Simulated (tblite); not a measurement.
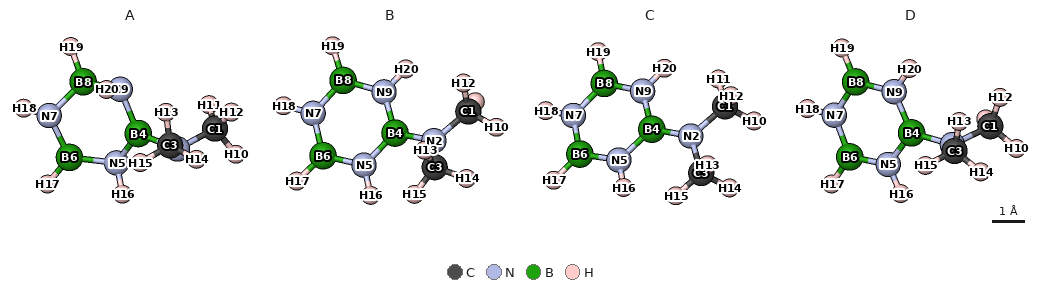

4 geometries from one relaxation of C₂H₁₁B₃N₄, in shuffled order. A ball-and-stick model, seen at a tilt.

Theory: tblite, GFN2-xTB geometry optimisation, gas phase. 

Order the frames from highest to lowest energy.

A, D, B, C. They are steps 0, 56, 100, 191, at +84.0 kcal/mol, +10.5 kcal/mol, +4.06 kcal/mol relative to the last. Over 191 geometry steps the energy falls by 84.0 kcal/mol. The largest move after the best rigid fit is that of H20, 2.21 Å. Largest moves by element: H 2.21 Å, N 1.26 Å, C 1.08 Å, B 0.63 Å. Among the contacts that change: B8–N9 1.532 → 1.411 Å, N7–B8 1.524 → 1.418 Å, B4–N9 1.537 → 1.436 Å, N5–B6 1.510 → 1.411 Å. Among the angles between lasting bonds that change: C3–N2–B4 107.4° → 124.9°, B6–N7–B8 108.2° → 122.6°, B4–N9–B8 110.2° → 123.7°.

Cost: the GFN2-xTB geometry optimisation behind this (20 atoms in its input) took 1.3 s on one thread of AMD EPYC 9B14, with a peak memory of 0.18 GiB. The host was shared, so the time is rough.
